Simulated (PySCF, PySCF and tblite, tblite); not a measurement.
**GaCl2(NMe2) (C₂H₆Cl₂GaN): a path driven as rotation about a bond, and NMR exchange**

How fast is rotation about a bond in GaCl2(NMe2) (C₂H₆Cl₂GaN) (`C[N](C)[Ga]([Cl])[Cl]`), and when do the exchanging lines merge?

Programs: PySCF 2.14.0 with density-fitted response routines of our own, and tblite 0.8.0. All values are computed, except where a source is named. Atoms count from 0 throughout.

### 1 The molecule as given

12 atoms, charge 0, multiplicity 1; geometry from: force field or distance geometry start.

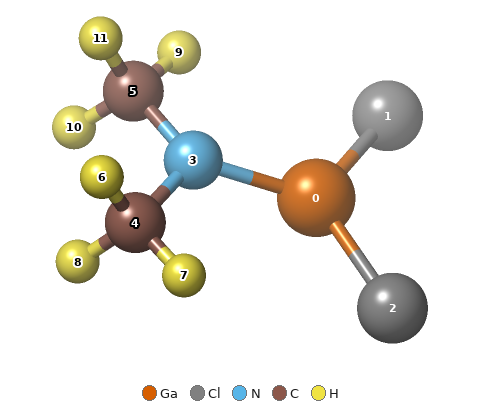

The starting geometry (gallium orange, chlorine grey, nitrogen blue, carbon brown, hydrogen yellow), atoms numbered.

### 2 GFN2-xTB relaxation, start minimum

Job settings and geometry (Å):

```
{"job": {"xc": "GFN2-xTB", "basis": "xTB", "kind": "relax"}, "charge": 0, "multiplicity": 1}
Ga     0.933300     1.584400    -0.112300
Cl     2.627100     1.733000    -1.321500
Cl     0.232200     3.285400     0.887200
N     -0.110300     0.039400    -0.146000
C     -1.197700    -0.176000     0.812900
C      0.394400    -1.207600    -0.706300
H     -2.060100    -0.597300     0.280900
H     -1.484800     0.790100     1.240700
H     -0.909000    -0.859700     1.618100
H      1.263600    -0.992300    -1.325300
H      0.688000    -1.926000     0.071300
H     -0.375400    -1.674100    -1.325700
```

Command:

```bash
> OMP_NUM_THREADS=1 python ens_run.py task.json out
```

This one command runs the whole study; its stages follow in the order run.

The log of the run:

```text
step      E/eV     max force
  0    -563.01322    0.399
  1    -563.01672    0.100
  2    -563.01726    0.056
  3    -563.01749    0.052
  4    -563.01760    0.030
  5    -563.01765    0.016
  6    -563.01768    0.015
  7    -563.01770    0.012
  8    -563.01771    0.010
  9    -563.01772    0.012
 10    -563.01774    0.013
 11    -563.01775    0.010
 12    -563.01776    0.009
 13    -563.01777    0.009
 14    -563.01778    0.010
 15    -563.01779    0.011
 16    -563.01780    0.008
 17    -563.01780    0.006
 18    -563.01781    0.008
 19    -563.01782    0.010
 20    -563.01782    0.010
 21    -563.01783    0.009
 22    -563.01784    0.009
 23    -563.01785    0.009
 24    -563.01786    0.011
 25    -563.01787    0.013
 26    -563.01788    0.010
 27    -563.01788    0.005
 28    -563.01789    0.003
 29    -563.01789    0.004
 30    -563.01789    0.005
 31    -563.01789    0.005
 32    -563.01789    0.004
 33    -563.01790    0.005
 34    -563.01790    0.005
 35    -563.01790    0.007
 36    -563.01791    0.005
 37    -563.01791    0.003
 38    -563.01791    0.002
```

The energy fell by 0.005 eV, and the atoms moved 0.01 Å (root mean square).

### 3 Relaxed scan, rotation

Job settings and geometry (Å):

```
{"job": {"xc": "GFN2-xTB", "basis": "xTB", "coordinate": [["t", [1, 0, 3, 4], 0.25], ["t", [1, 0, 3, 5], 0.25], ["t", [2, 0, 3, 4], 0.25], ["t", [2, 0, 3, 5], 0.25]], "kind": "drive"}, "charge": 0, "multiplicity": 1}
Ga     0.927656     1.585967    -0.112216
Cl     2.625197     1.732738    -1.326469
Cl     0.237369     3.281710     0.899991
N     -0.107560     0.031725    -0.138195
C     -1.197679    -0.170984     0.802258
C      0.399864    -1.208894    -0.701426
H     -2.064420    -0.587331     0.277592
H     -1.484792     0.788588     1.238272
H     -0.921325    -0.859970     1.610047
H      1.257065    -0.992861    -1.343268
H      0.708054    -1.918262     0.076723
H     -0.378251    -1.683121    -1.309356
```

The log of the run:

```text
point  coordinate     E/eV
  0     14.500     -563.00193
  1     29.300     -562.96250
  2     44.400     -562.92208
  3     59.500     -562.88759
  4     74.600     -562.87140
  5     89.700     -562.86176
  6    104.900     -562.87125
  7    119.900     -562.88782
  8    135.000     -562.91837
  9    150.100     -562.96160
 10    165.000     -562.99742
 11    179.700     -563.01681
```

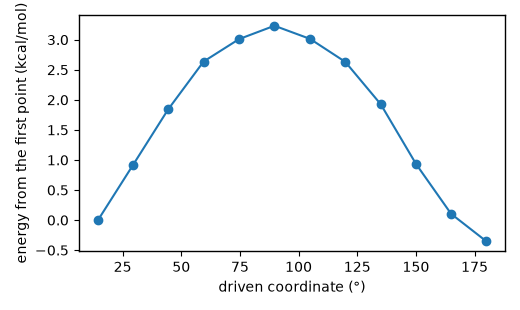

Energy along the scan.

### 4 Nudged elastic band, leg 1

Changed since step 3:

```diff
@@ -1,2 +1,2 @@
-{"job": {"xc": "GFN2-xTB", "basis": "xTB", "coordinate": [["t", [1, 0, 3, 4], 0.25], ["t", [1, 0, 3, 5], 0.25], ["t", [2, 0, 3, 4], 0.25], ["t", [2, 0, 3, 5], 0.25]], "kind": "drive"}, "charge": 0, "multiplicity": 1}
+{"job": {"xc": "GFN2-xTB", "basis": "xTB", "kind": "neb"}, "charge": 0, "multiplicity": 1}
 Ga     0.927656     1.585967    -0.112216
```

The log of the run:

```text
image   E - E0 / eV
  0       0.0000
  1       0.0798
  2       0.1424
  3       0.1594
  4       0.1247
  5       0.0557
  6      -0.0000
```

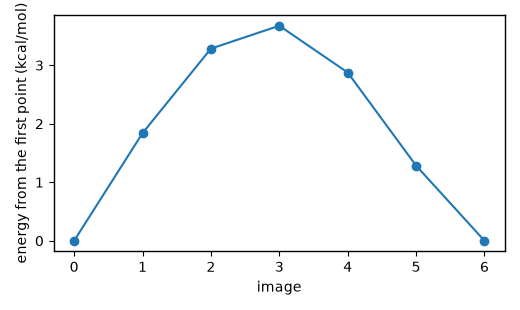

Energy along the band.

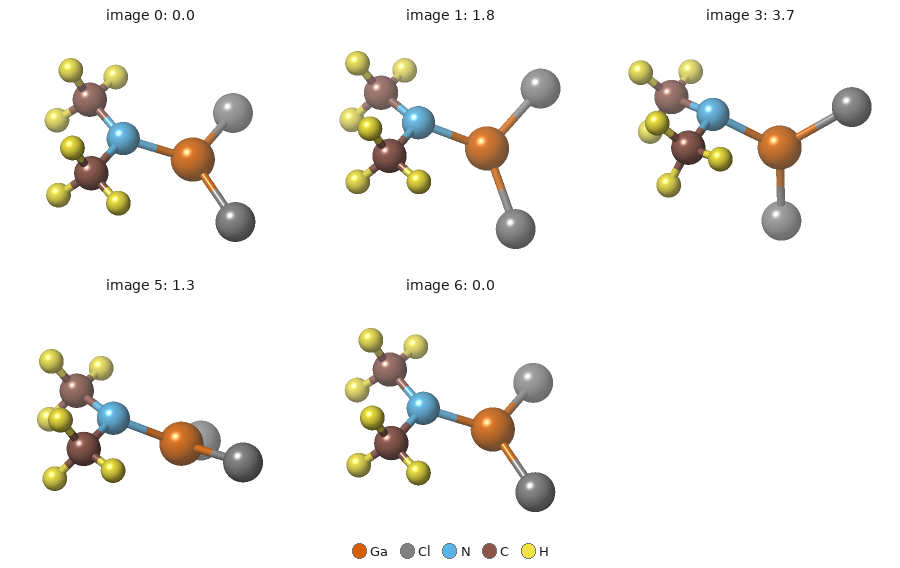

Images along the band, with energies in kcal/mol.

### 5 Saddle search, leg 1

Job settings and geometry (Å):

```
{"job": {"xc": "GFN2-xTB", "basis": "xTB", "kind": "saddle"}, "charge": 0, "multiplicity": 1}
Ga     0.954556     1.553718    -0.108893
Cl     1.021079     2.905607    -1.698097
Cl     1.915200     1.966452     1.732963
N     -0.116323    -0.030979    -0.447049
C     -1.356344    -0.018581     0.317265
C      0.537215    -1.325108    -0.336245
H     -2.021149    -0.791771    -0.079108
H     -1.835482     0.957992     0.191613
H     -1.200926    -0.206699     1.389585
H      1.457234    -1.318952    -0.926552
H      0.782456    -1.601866     0.698545
H     -0.137515    -2.089813    -0.734027
```

The log of the run:

```text
step      E/eV     max force
  0    -562.85854   0.0592
  1    -562.86321   0.0330
  2    -562.86452   0.0592
  3    -562.86471   0.0073
  4    -562.86468   0.0061
  5    -562.86469   0.0028
lowest wavenumbers (cm-1): -34.0 59.1 71.1 97.2 194.5 229.6
```

Point group Cs; 1 imaginary mode, 34i cm⁻¹, carried by C4, C5, Cl2. Steps downhill from it reached both ends.

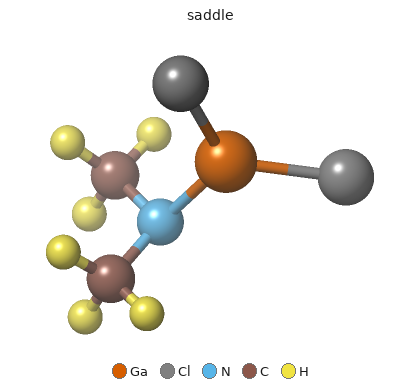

The saddle point.

### 6 Shieldings, start: PBE0/pcSseg-1

Job settings and geometry (Å):

```
{"job": {"kind": "nmr", "xc": "PBE0", "basis": "pcSseg-1", "pop": false}, "charge": 0, "multiplicity": 1}
Ga     0.927656     1.585967    -0.112216
Cl     2.625197     1.732738    -1.326469
Cl     0.237369     3.281710     0.899991
N     -0.107560     0.031725    -0.138195
C     -1.197679    -0.170984     0.802258
C      0.399864    -1.208894    -0.701426
H     -2.064420    -0.587331     0.277592
H     -1.484792     0.788588     1.238272
H     -0.921325    -0.859970     1.610047
H      1.257065    -0.992861    -1.343268
H      0.708054    -1.918262     0.076723
H     -0.378251    -1.683121    -1.309356
```

The log of the run:

```text
coarse grid: 50360 points
cycle   1  E = -2978.8498307066  dE = -4.487e-02  |g| = 1.092e+00  |ddm| = 3.290e+00
cycle   2  E = -2978.6851173967  dE =  1.647e-01  |g| = 1.480e+00  |ddm| = 1.611e+00
cycle   3  E = -2978.9694411309  dE = -2.843e-01  |g| = 2.038e-01  |ddm| = 1.132e+00
cycle   4  E = -2978.9771050615  dE = -7.664e-03  |g| = 9.192e-02  |ddm| = 2.159e-01
cycle   5  E = -2978.9787623359  dE = -1.657e-03  |g| = 1.392e-02  |ddm| = 7.864e-02
cycle   6  E = -2978.9788136699  dE = -5.133e-05  |g| = 2.165e-03  |ddm| = 1.804e-02
cycle   7  E = -2978.9788149074  dE = -1.237e-06  |g| = 6.142e-04  |ddm| = 2.595e-03
final grid: 102424 points
cycle   8  E = -2978.9788846586  dE = -4.822e-08  |g| = 6.542e-04  |ddm| = 1.524e-03
cycle   9  E = -2978.9788846175  dE =  4.103e-08  |g| = 7.712e-04  |ddm| = 1.361e-03
cycle  10  E = -2978.9788847582  dE = -1.407e-07  |g| = 1.351e-04  |ddm| = 7.771e-04
cycle  11  E = -2978.9788847610  dE = -2.768e-09  |g| = 2.276e-05  |ddm| = 9.582e-05
cycle  12  E = -2978.9788847611  dE = -1.005e-10  |g| = 5.948e-06  |ddm| = 1.849e-05
converged SCF energy = -2978.9788847611

GIAO shielding tensors (ppm)
atom      isotropic    diamagn.    paramagn.     s11        s22        s33       span
  0 Ga    1372.104    2641.652   -1269.547   1162.655   1445.465   1508.193    345.538
  1 Cl     955.283    1148.956    -193.673    823.019   1005.424   1037.406    214.387
  2 Cl     955.276    1148.958    -193.682    823.022   1005.146   1037.661    214.639
  3 N      175.223     327.653    -152.430     90.342    192.083    243.244    152.903
  4 C      141.853     244.951    -103.098    115.790    127.316    182.454     66.663
  5 C      141.839     244.949    -103.109    115.783    127.291    182.444     66.661
  6 H       28.853      29.325      -0.472     24.351     25.963     36.244     11.893
  7 H       27.979      29.899      -1.919     21.546     29.130     33.261     11.715
  8 H       28.932      29.524      -0.592     24.436     26.324     36.035     11.599
  9 H       27.980      29.894      -1.914     21.546     29.127     33.267     11.721
 10 H       28.929      29.519      -0.590     24.435     26.319     36.033     11.597
 11 H       28.852      29.321      -0.469     24.350     25.964     36.242     11.892
```

It took 16 s on 1 thread of Arm Neoverse V2, shared host; peak memory 0.74 GiB.

This run: HOMO -6.74 eV, LUMO -1.16 eV; dipole 2.56 D.

### 7 Shieldings, saddle of leg 1: PBE0/pcSseg-1

Job settings and geometry (Å):

```
{"job": {"kind": "nmr", "xc": "PBE0", "basis": "pcSseg-1", "pop": false}, "charge": 0, "multiplicity": 1}
Ga     0.950365     1.548786    -0.128266
Cl     1.204723     2.846283    -1.743667
Cl     1.874809     1.943846     1.735542
N     -0.166988    -0.011034    -0.444077
C     -1.390539    -0.041730     0.344212
C      0.536940    -1.281856    -0.349450
H     -2.034100    -0.838945    -0.039844
H     -1.907059     0.916466     0.233733
H     -1.215471    -0.230026     1.413235
H      1.437019    -1.235086    -0.969799
H      0.826796    -1.543952     0.678310
H     -0.116495    -2.072752    -0.729930
```

The log of the run:

```text
coarse grid: 50360 points
cycle   1  E = -2978.8242189916  dE = -8.045e-02  |g| = 1.101e+00  |ddm| = 3.275e+00
cycle   2  E = -2978.6747029112  dE =  1.495e-01  |g| = 1.464e+00  |ddm| = 1.758e+00
cycle   3  E = -2978.9553174690  dE = -2.806e-01  |g| = 1.444e-01  |ddm| = 1.208e+00
cycle   4  E = -2978.9583761441  dE = -3.059e-03  |g| = 8.427e-02  |ddm| = 1.856e-01
cycle   5  E = -2978.9598036455  dE = -1.428e-03  |g| = 1.389e-02  |ddm| = 8.167e-02
cycle   6  E = -2978.9598527182  dE = -4.907e-05  |g| = 2.585e-03  |ddm| = 1.758e-02
cycle   7  E = -2978.9598545799  dE = -1.862e-06  |g| = 6.874e-04  |ddm| = 3.167e-03
final grid: 102424 points
cycle   8  E = -2978.9598707432  dE = -4.536e-08  |g| = 7.491e-04  |ddm| = 1.852e-03
cycle   9  E = -2978.9598706526  dE =  9.068e-08  |g| = 9.591e-04  |ddm| = 1.653e-03
cycle  10  E = -2978.9598708748  dE = -2.223e-07  |g| = 1.693e-04  |ddm| = 9.974e-04
cycle  11  E = -2978.9598708808  dE = -5.941e-09  |g| = 2.046e-05  |ddm| = 1.510e-04
cycle  12  E = -2978.9598708808  dE = -8.004e-11  |g| = 5.753e-06  |ddm| = 1.862e-05
converged SCF energy = -2978.9598708808

GIAO shielding tensors (ppm)
atom      isotropic    diamagn.    paramagn.     s11        s22        s33       span
  0 Ga    1383.155    2641.457   -1258.301   1147.012   1427.356   1575.099    428.087
  1 Cl     884.000    1148.553    -264.553    735.513    892.575   1023.913    288.400
  2 Cl     890.051    1148.856    -258.805    710.067    936.077   1024.009    313.942
  3 N      178.207     325.464    -147.257    101.092    163.329    270.200    169.108
  4 C      140.738     246.082    -105.344    115.467    124.018    182.729     67.261
  5 C      140.735     246.084    -105.349    115.464    124.016    182.724     67.260
  6 H       29.050      29.604      -0.554     24.506     26.347     36.295     11.789
  7 H       28.476      29.818      -1.342     23.740     26.779     34.909     11.169
  8 H       28.801      30.130      -1.329     23.262     28.152     34.990     11.727
  9 H       28.475      29.818      -1.343     23.739     26.779     34.908     11.169
 10 H       28.800      30.129      -1.329     23.261     28.151     34.989     11.728
 11 H       29.049      29.603      -0.554     24.505     26.347     36.295     11.790
```

It took 17 s on 1 thread of Arm Neoverse V2, shared host; peak memory 0.75 GiB.

This run: HOMO -6.54 eV, LUMO -1.35 eV; dipole 1.94 D.

### 8 Kinetics and line shapes

Job settings and geometry (Å):

```
{"job": {"charge": 0, "mult": 1, "kind": "path", "smiles": "C[N](C)[Ga]([Cl])[Cl]", "motion": "rotation", "what": "turn of a flat ligand about its bond to the metal", "atoms": [0, 3], "drives": [{"terms": [["t", [1, 0, 3, 4], 0.25], ["t", [1, 0, 3, 5], 0.25], ["t", [2, 0, 3, 4], 0.25], ["t", [2, 0, 3, 5], 0.25]], "by": 180, "n": 12}], "study": "path", "level": {"kind": "nmr", "xc": "PBE0", "basis": "pcSseg-1"}, "fields": [90, 400, 900], "first": 4, "seed": 820}, "charge": 0, "multiplicity": 1}
Ga     0.927656     1.585967    -0.112216
Cl     2.625197     1.732738    -1.326469
Cl     0.237369     3.281710     0.899991
N     -0.107560     0.031725    -0.138195
C     -1.197679    -0.170984     0.802258
C      0.399864    -1.208894    -0.701426
H     -2.064420    -0.587331     0.277592
H     -1.484792     0.788588     1.238272
H     -0.921325    -0.859970     1.610047
H      1.257065    -0.992861    -1.343268
H      0.708054    -1.918262     0.076723
H     -0.378251    -1.683121    -1.309356
```

The log of the run:

```text
stationary points (kcal/mol above the start)
  n  kind          group   xTB      DFT    lowest mode
  0  minimum      Cs       0.00     0.00      55.6
  1  saddle       Cs       3.53    12.01     -34.0
  2  minimum      Cs      -0.00     0.00      55.1

GFN2-xTB energies: T/K, barrier G, reaction G (kcal/mol), k forward, k back (1/s)
 150.00     3.53     0.01   4.42e+07   4.51e+07
 200.00     3.68     0.01   7.99e+08   8.11e+08
 250.00     3.84     0.01   4.56e+09   4.62e+09
 298.15     4.02     0.01   1.41e+10   1.43e+10
 350.00     4.22     0.01   3.38e+10   3.41e+10
 400.00     4.43     0.01   6.37e+10   6.42e+10
 500.00     4.87     0.01   1.56e+11   1.57e+11

PBE0/pcSseg-1 + D3(BJ) energies: T/K, barrier G, reaction G (kcal/mol), k forward, k back (1/s)
 150.00    12.01     0.01   1.98e-05   2.02e-05
 200.00    12.15     0.01      0.437      0.444
 250.00    12.32     0.01        178        180
 298.15    12.49     0.01   8.65e+03   8.74e+03
 350.00    12.70     0.01   1.73e+05   1.74e+05
 400.00    12.90     0.01   1.49e+06    1.5e+06
 500.00    13.34     0.01   3.07e+07   3.09e+07
```

Barriers by level (kcal/mol; entropies in cal/(mol K)). Zero-point and thermal terms come from xTB in every row. ΔG‡ leaves symmetry out; the rate counts equivalent paths (a factor of 2); effective ΔG‡, where given, is the barrier that would give that rate by Eyring's equation alone:

```csv
level,ΔE‡,with zero-point,ΔH‡,ΔS‡,ΔG‡ (298 K),ΔE of reaction,k at 298 K (1/s),effective ΔG‡
GFN2-xTB,3.53,3.34,2.77,-4.2,4.02,0.00,1.4e+10,3.61
PBE0/pcSseg-1 + D3(BJ),12.01,11.82,11.24,-4.2,12.49,0.00,8.6e+03,12.08
```

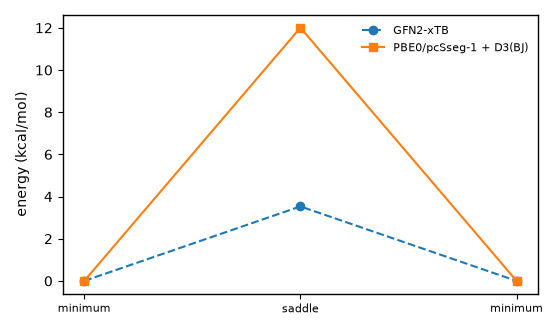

The xTB stationary points, at both levels.

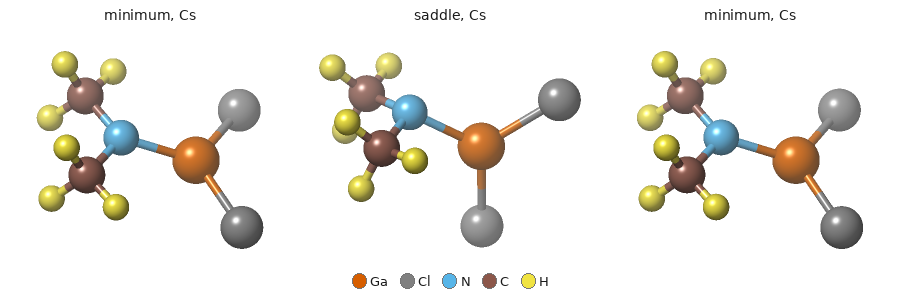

The stationary points in order.

### 9 Outcome

| quantity | value |
| --- | --- |
| barrier (PBE0/pcSseg-1 + D3(BJ)) | ΔE‡ 12.0, ΔG‡(298 K) 12.5 kcal/mol |
| barrier (GFN2-xTB) | ΔE‡ 3.5 kcal/mol |
| rate at 298 K | 8.6e+03 s⁻¹ |
| end of the path | the start, renumbered or mirrored |

In words: DFT puts the top 12.0 kcal/mol above the start (xTB: 3.5); the rate from the DFT barrier is 8.6e+03 s⁻¹ at 298 K. An error of 1.4 kcal/mol changes that rate tenfold. No two sites that the motion interchanges differ enough in shielding to show exchange.
